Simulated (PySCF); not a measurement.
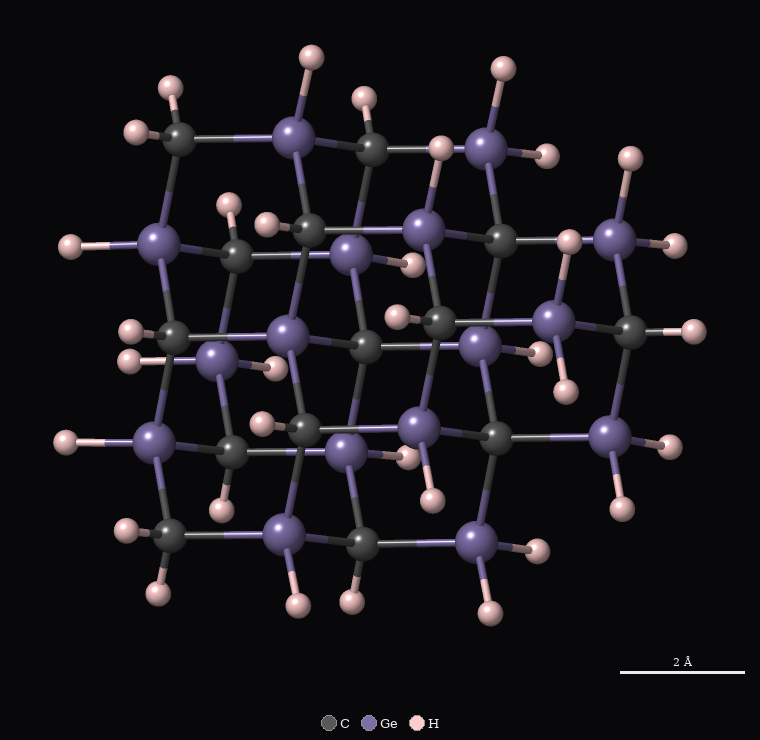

Fig. 1: The input geometry (ball-and-stick view, seen at a tilt). Sticks mark near contacts.

Run report: C₁₄H₃₄Ge₁₆, excited-state calculation

- system: C₁₄H₃₄Ge₁₆
- method: TDDFT PBE/def2-SVP, vertical, gas phase, core orbitals frozen in the response (PySCF 2.14.0)

The geometry comes from this level: GFN2-xTB.

## Input
```
{"job": {"kind": "uv", "basis": "def2-SVP", "grid": 1, "kgrid": 0, "vcut": null, "nstates": 6, "ntriplets": 2, "tda": false, "delta": ["ip_vertical"], "pop": true, "xc": "PBE"}, "charge": 0, "multiplicity": 1}
C     -2.451582    -1.197016    -0.175688
C     -0.186351    -3.483581    -0.186263
C     -2.449984    -3.465919    -2.450729
C     -0.175370    -1.197260    -2.451634
Ge    -1.309939    -2.327117    -3.581264
Ge    -1.320993    -4.610390    -1.321763
Ge    -3.580700    -2.326128    -1.311726
C     -0.189752    -1.197349     2.112741
Ge    -1.318786    -2.337066     0.962792
C     -0.165187     1.080178    -0.164849
Ge    -1.303486    -0.057958    -1.303830
C     -0.176969     1.085168     4.391503
C     -2.453896     1.063369     2.093647
C     -0.163101     3.363612     2.096355
Ge    -1.308134     2.216273     0.967198
Ge    -1.319688    -0.058474     3.255692
Ge    -3.583260    -0.067050     0.953062
C      2.112947    -1.196817    -0.189809
Ge     0.963183    -2.336990    -1.318431
C      2.095464     3.364106    -0.161931
C      4.391173     1.086672    -0.178087
C      2.093000     1.064428    -2.453532
Ge     3.255215    -0.057572    -1.319849
Ge     0.953494    -0.067203    -3.582933
Ge     0.966740     2.216792    -1.307468
Ge     0.964007     4.501751     0.965321
C      2.111915     1.109866     2.112278
Ge     3.255328     2.233112     0.965464
Ge     0.978784    -0.057084     0.978938
Ge     0.965109     2.233003     3.255696
H      0.442898    -4.113269     0.442997
H     -3.082406    -4.089368    -3.083128
H     -2.161041    -1.456930    -4.483929
H     -0.431662    -3.181209    -4.473086
H     -2.183951    -5.506806    -0.456527
H     -0.454543    -5.505461    -2.185021
H     -4.474788    -3.179182    -0.434388
H     -4.481199    -1.454781    -2.163948
H      0.439480    -1.832024     2.737748
H     -2.231624    -3.205380     1.833138
H     -2.183856     0.838756    -2.184524
H     -0.800852     1.707373     5.030589
H      0.444991     0.465908     5.035464
H     -3.086362     1.696314     2.716574
H     -0.799806     3.989310     2.722121
H     -2.174989     3.076793     0.040131
H     -2.212874    -0.960436     4.108032
H     -4.476440    -0.946215     1.802908
H     -4.476389     0.787356     0.078155
H      2.738662    -1.831056     0.439066
H      1.833410    -3.205381    -2.231742
H      2.721388     3.990248    -0.798150
H      5.028364     1.710373    -0.802365
H      5.036855     0.468160     0.442739
H      2.715904     1.697368    -3.085965
H      4.107255    -0.959232    -2.213630
H      0.079014     0.786137    -4.477331
H      1.804880    -0.946202    -4.474781
H      0.039694     3.077745    -2.173669
H      0.100869     5.399238     0.102157
H      1.830079     5.393258     1.831546
H      2.741893     0.480136     2.741744
H      4.115046     3.128746     1.860189
H      1.859358     3.128663     4.115078
```

The first line tells a small driver script what to run in PySCF; the rest is the geometry in Å.

Run on 4 CPU threads, shared host.

Launch command:
```bash
OMP_NUM_THREADS=4 python <driver script> task.json out
```

## The program's output
```
start: PBE on a coarse grid of 245389 points
cycle   1  E = -33774.9042843423  dE = -5.024e+00  |g| = 2.526e+00  |ddm| = 9.859e+00
cycle   2  E = -33772.7691978230  dE =  2.135e+00  |g| = 3.980e+00  |ddm| = 6.271e+00
cycle   3  E = -33775.6219106639  dE = -2.853e+00  |g| = 9.164e-01  |ddm| = 5.107e+00
cycle   4  E = -33775.8572202823  dE = -2.353e-01  |g| = 1.638e-01  |ddm| = 1.531e+00
cycle   5  E = -33775.8603482042  dE = -3.128e-03  |g| = 1.204e-01  |ddm| = 3.875e-01
cycle   6  E = -33775.8642582538  dE = -3.910e-03  |g| = 2.818e-02  |ddm| = 1.931e-01
cycle   7  E = -33775.8644399512  dE = -1.817e-04  |g| = 7.796e-03  |ddm| = 4.602e-02
final grid: 245389 points
cycle   8  E = -33775.8643727337  dE =  6.722e-05  |g| = 1.630e-02  |ddm| = 3.339e-02
cycle   9  E = -33775.8640344401  dE =  3.383e-04  |g| = 3.882e-02  |ddm| = 7.931e-02
cycle  10  E = -33775.8644412456  dE = -4.068e-04  |g| = 3.873e-03  |ddm| = 5.911e-02
cycle  11  E = -33775.8644407189  dE =  5.268e-07  |g| = 8.236e-04  |ddm| = 5.653e-03
cycle  12  E = -33775.8644539774  dE = -1.326e-05  |g| = 1.391e-04  |ddm| = 1.268e-03
cycle  13  E = -33775.8644499292  dE =  4.048e-06  |g| = 6.180e-05  |ddm| = 2.758e-04
converged SCF energy = -33775.8644499292
Vertical ionisation energy (delta-SCF) = 7.2149 eV   <S^2> = 0.751

Static polarisability (au): isotropic 533.927, principal 446.331 531.585 623.866

Singlet excitations
state   eV       nm        f      main configurations
  1   4.7927    258.7   0.00017   H->L 1.00
  2   4.8373    256.3   0.00005   H->L+1 1.00
  3   4.8973    253.2   0.00017   H->L+2 0.99
  4   4.9604    249.9   0.00037   H-1->L 0.99
  5   5.0045    247.7   0.00036   H-1->L+1 0.99
  6   5.0507    245.5   0.00121   H-1->L+2 1.00

Triplet excitations (Tamm-Dancoff, eV): 4.7338 4.7746
```

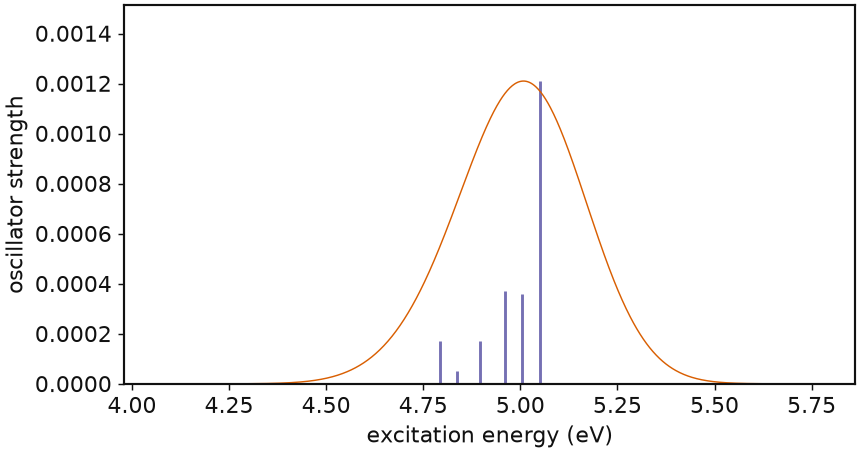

Fig. 2: Computed excitations as sticks (degenerate states added up, dark ones marked on the axis), with a Gaussian envelope of 0.35 eV full width at half maximum, scaled to the tallest. Of the 6 states the lowest lies at 4.79 eV (f = 0.000); the strongest line is at 5.05 eV, or 245 nm (f = 0.001).

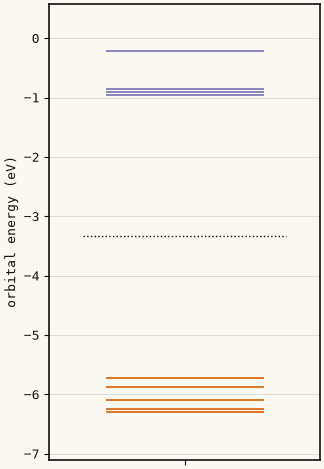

Fig. 3: Orbital energies near the frontier; the dotted line parts filled from empty levels, and levels within 0.02 eV of each other stand side by side. Highest filled −5.72 eV, lowest empty −0.95 eV, 4.77 eV apart.

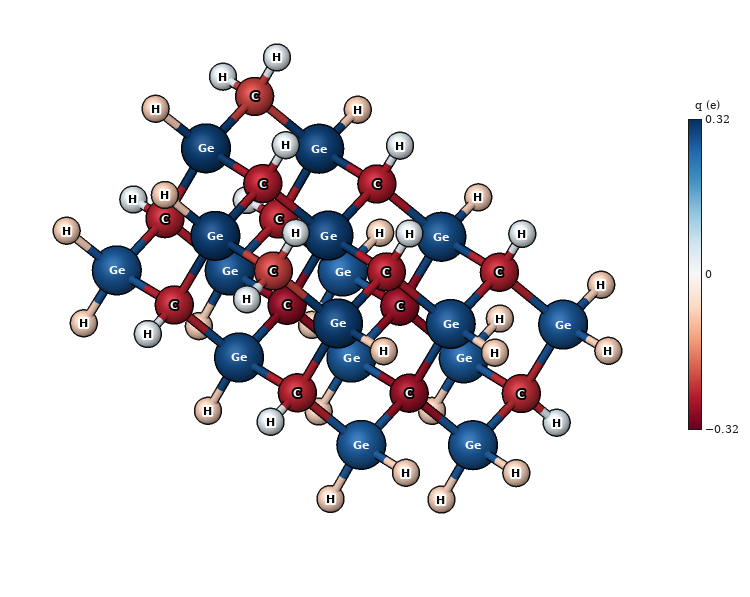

Fig. 4: Hirshfeld charges, as the colour of each atom (ball-and-stick view, seen at a tilt). By element: C −0.28 to −0.22, Ge +0.27 to +0.30 and H −0.08 to +0.04 e.

## Key numbers

| quantity | value |
| --- | --- |
| outcome | converged |
| total energy | −33775.864450 hartree |
| HOMO | −5.72 eV |
| LUMO | −0.95 eV |
| dipole moment | 2.43 D |
| mean polarisability | 533.93 a.u. |
| vertical ionisation energy | 7.21 eV |
| lowest singlet excitation | 4.79 eV |
| wall time | 4.6 min (CPU time 14 min) |
| peak memory | 3.5 GiB |

## Notes

Spin–orbit coupling is left out, which matters for the heavy atoms.

Hardware: 4 threads of Arm Neoverse N1. The machine was shared with other jobs.
